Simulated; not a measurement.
# ZrPt₃: single-point calculation

ZrPt₃ (Pm-3m, 4 atoms in the cell), computed with DFT, r2SCAN, plane waves, PAW, no spin polarisation.

The structure was built on a prototype by a generator; it need not be a known phase. Some settings of this run were made unusual or wrong on purpose. Figures and captions count atoms from 1; the log counts them from 0 in places.

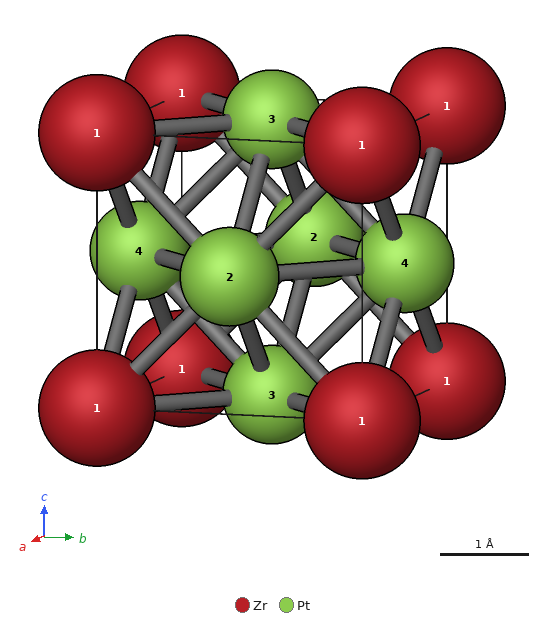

*The input geometry (ball-and-stick view of the cell of the calculation, seen slightly off an axis; atoms are numbered from 1 in the order of the input). An atom can appear more than once, as a periodic image.*

Near neighbours in the periodic cell (some may lie outside the picture): Zr has 12 Pt at 2.26 Å; Pt has 8 Pt at 2.26 Å and 4 Zr at 2.26 Å.

Input
```yaml
crystal:
  lattice:
    - [3.19200002, 0.0, 0.0]
    - [0.0, 3.19200002, 0.0]
    - [0.0, 0.0, 3.19200002]
  atoms:
    - { symbol: Zr, position: [0.0, 0.0, 0.0] }
    - { symbol: Pt, position: [0.0, 0.5, 0.5] }
    - { symbol: Pt, position: [0.5, 0.5, 0.0] }
    - { symbol: Pt, position: [0.5, 0.0, 0.5] }
basis:
  ecutwfc: 500
  ecutrho_ratio: 4
kpoints:
  mp_grid: { grid: [8, 8, 8] }
hamiltonian:
  xc: r2scan
scf:
  occupations: { method: gaussian, width: 0.05 }
  max_iter: 100
output:
  forces: true
  stress: true
```

Launch command:
```bash
dft run input.yaml --threads 4 --pin off --max-ram 9216MiB --backend cpu --events-out ev --progress --plain --runs-dir out
```

Output
```
Engine: dft, x86_64-unknown-linux-gnu
Pseudopotentials: kind: paw
Pseudopotential: Zr, paw, valence charge 12, recommended cutoff 500 eV (meta_gga), Zr.paw
Pseudopotential: Pt, paw, valence charge 18, recommended cutoff 500 eV (meta_gga), Pt.paw
Functional definition: r2SCAN
  parameter k0 = 0.174
  parameter k1 = 0.065
  parameter a1 = 4.9479
  exchange = r2scan_x(k0 = k0, k1 = k1, a1 = a1)
  correlation = r2scan_c
Crystal: 4 atoms, lattice volume = 32.523 Å³
Basis set: ecut = 500 eV, 799 PW (Γ), exchange–correlation on 96×96×96 points (64 copies of the dense FFT grid, shifted against one another)
Bands: 40, of which v1, the nominal top of the filled ones, is band 33 counted from 1 (32 counted from 0)
Symmetry: 48 space group operations
Space group: Pm-3m (ITA 221), of the structure as read, at distance tolerance 3.2e-5 Å
k-points: 35 of 512
Non-local potential: Zr, projectors of the file, l = 0: 3, l = 1: 2, l = 2: 2, l = 3: 2
Non-local potential: Pt, projectors of the file, l = 0: 3, l = 1: 2, l = 2: 2, l = 3: 1
PAW form: soft (Blöchl's): semilocal exchange-correlation on the pseudo side does not see the compensation charge
PAW frozen core: Zr, regenerated for the run's functional (the file was generated under x = pbe(κ = 0.804, μ = 0.2195149727645171), c = pbe(β = 0.06672455060314922))
PAW frozen core: Pt, regenerated for the run's functional (the file was generated under x = pbe(κ = 0.804, μ = 0.2195149727645171), c = pbe(β = 0.06672455060314922))
PAW one-centre angular grid: Zr, 590 points (default); XC on 160 Gauss nodes
PAW one-centre angular grid: Pt, 590 points (default); XC on 160 Gauss nodes
Initial density: superposition of atomic densities (neutral atoms: chi_scale 0, normalization atom), corrected by the library's trained network
Initial wavefunctions: pseudopotential atomic-orbital guess
Functional: x = r2scan, c = r2scan; τ floored in thin density (d = 2e-4 eV/Å³)
SCF iter   1: F=—  HF=-41766.041610 eV  |F-HF|=—  |Δ(HF+E_count)|=         —  Δρ=1.09e-1  dr2=6.57e0  dr2_τ=2.23e0  ethr=1.77e-3  ⟨swp⟩=8.5  Hψ=6292  notcnv=0  defer=7
preconditioner: auto → Resta (q_TF=auto, 3.070 Å⁻¹)  ε∞=5.9  [insulator: Δε(μ)=0.076 eV  Ē_g=18.533 eV  σ=0.050 eV  W_gap=0.63  n_scr=18 (ndim 8)  ℏωp=41.2 eV  f_vac=0.000  D(μ)=1.05/eV (n_scr^D=6)  ε∞_Penn≈5.9]
SCF iter   2: F=—  HF=-41764.507249 eV  |F-HF|=—  |Δ(HF+E_count)|=    1.53e0  Δρ=3.94e-2  dr2=7.13e-1  dr2_τ=1.66e-1  ethr=1.77e-3  ⟨swp⟩=3.0  Hψ=2680  notcnv=0  defer=71
preconditioner: auto → Kerker (q_TF=auto, 3.070 Å⁻¹)  [metal: Δε(μ)=0.042 eV  Ē_g=18.202 eV  σ=0.050 eV  W_gap=0.40  n_scr=18 (ndim 8)  ℏωp=41.2 eV  f_vac=0.000  D(μ)=3.05/eV (n_scr^D=32)]
SCF iter   3: F=—  HF=-41764.443995 eV  |F-HF|=—  |Δ(HF+E_count)|=   6.33e-2  Δρ=1.55e-2  dr2=4.82e-2  dr2_τ=2.39e-3  ethr=1.08e-3  ⟨swp⟩=3.1  Hψ=2179  notcnv=0  defer=71
SCF iter   4: F=—  HF=-41764.438997 eV  |F-HF|=—  |Δ(HF+E_count)|=   5.00e-3  Δρ=2.38e-3  dr2=2.38e-3  dr2_τ=7.44e-4  ethr=7.30e-5  ⟨swp⟩=2.3  Hψ=2557  notcnv=0  defer=73
SCF iter   5: F=—  HF=-41764.439454 eV  |F-HF|=—  |Δ(HF+E_count)|=   4.56e-4  Δρ=9.03e-4  dr2=2.26e-4  dr2_τ=2.62e-5  ethr=3.60e-6  ⟨swp⟩=2.2  Hψ=2060  notcnv=0  defer=73
SCF iter   6: F=—  HF=-41764.439435 eV  |F-HF|=—  |Δ(HF+E_count)|=   1.87e-5  Δρ=1.27e-4  dr2=6.68e-6  dr2_τ=1.27e-6  ethr=3.42e-7  ⟨swp⟩=2.0  Hψ=2014  notcnv=0  defer=73
SCF iter   7: F=—  HF=-41764.439446 eV  |F-HF|=—  |Δ(HF+E_count)|=   1.12e-5  Δρ=3.75e-5  dr2=3.95e-7  dr2_τ=7.20e-8  ethr=1.01e-8  ⟨swp⟩=2.4  Hψ=2403  notcnv=0  defer=73
SCF iter   8: F=-41764.439446 eV  HF=-41764.439446 eV  |F-HF|=2.11e-10  |Δ(HF+E_count)|=   3.30e-8  Δρ=6.66e-6  dr2=1.07e-8  dr2_τ=3.74e-10  ethr=1.52e-10  ⟨swp⟩=5.0  Hψ=4978  notcnv=0
SCF 1 converged in 8 iterations: F = -41764.439446 eV  dr2 = 1.07e-8
  greatest PAW one-centre occupation: 1.006 electrons in one spin orbital (limit 2), on the Pt atom at site 3 (counted from 0), in its partial waves of l = 1
SCF converged after 8 iterations
Free energy (F): -41764.439446 eV
Harris-Foulkes:  -41764.439446 eV  (|F-HF|=2.11e-10)
Internal energy: -41764.436995 eV  (E = F + TS)
E sigma→0 (E₀):  -41764.438220 eV
Entropy (-TS):   -0.002452 eV (-0.613 meV/atom)
Fermi energy:    48.983071 eV
--- Per-component energies (eV) ---
  E_band       = 906.497836
  E_kinetic    = 2475.262085
  E_local      = -2258.246729  (includes V_loc(G=0)·N_el)
  E_nonlocal   = 718.195499
  E_hartree    = 1111.957367
  E_xc         = -967.766179
  E_vxc        = -1315.334706  (∫ρ·V_xc dr)
  E_paw        = -31443.726256  (= ΣΔE_a)
  E_vpaw       = -1019.980343  (= ΣTr[D̂ρ^β])
  E_aug_tail   = 0.000493  (compensation charges beyond the density's cutoff)
  E_vtau       = 82.684625  (kinetic-family band-sum trace: ∫τ·v_τ [+ j·A + Jᵃ·Aᵃ] dr)
  E_ewald      = -11399.254050
  E_core_change = -0.859225  (= ΣΔE_core)
  E_smearing   = -0.002452  (= −TS)
  E_closure    = 0.000000  (closes the sum)
  Σ components = -41764.439446   (vs F -41764.439446, Δ=0.00e0)
--- Forces (eV/Å), atoms counted from 1 ---
  atom   1  Zr    -0.00000000     0.00000000     0.00000000
  atom   2  Pt     0.00000000    -0.00000000     0.00000000
  atom   3  Pt     0.00000000     0.00000000     0.00000000
  atom   4  Pt     0.00000000    -0.00000000    -0.00000000
  max |Σ_I F_I| component: 1.64e-28 eV/Å
--- Stress (GPa, compression-positive) ---
      847.562343       0.000000       0.000000
        0.000000     847.562343       0.000000
        0.000000       0.000000     847.562343
  P = ⅓ Tr σ = 847.5623 GPa (8475.623 kbar)
```

Outcome

```csv
quantity,value
outcome,converged
space group (tolerance 0.01 Å),Pm-3m (221)
electrons treated,66
free energy,−41764.4394 eV
Fermi energy,48.983 eV
pressure,847.56 GPa
largest force (length of the vector),under 0.001 eV/Å
hardware,"4 threads of Intel Xeon @ 2.50GHz (Skylake/Cascade Lake), 32 GiB of memory available, shared host"
wall time,1.8 s (CPU time 5.9 s)
peak memory,0.49 GiB
```

What went wrong

The input was spoiled on purpose: a lattice far too small (`crystal.lattice`). The atoms are squeezed together and the pressure is enormous. The program still converged, but the numbers can't be taken as results for the intended system.
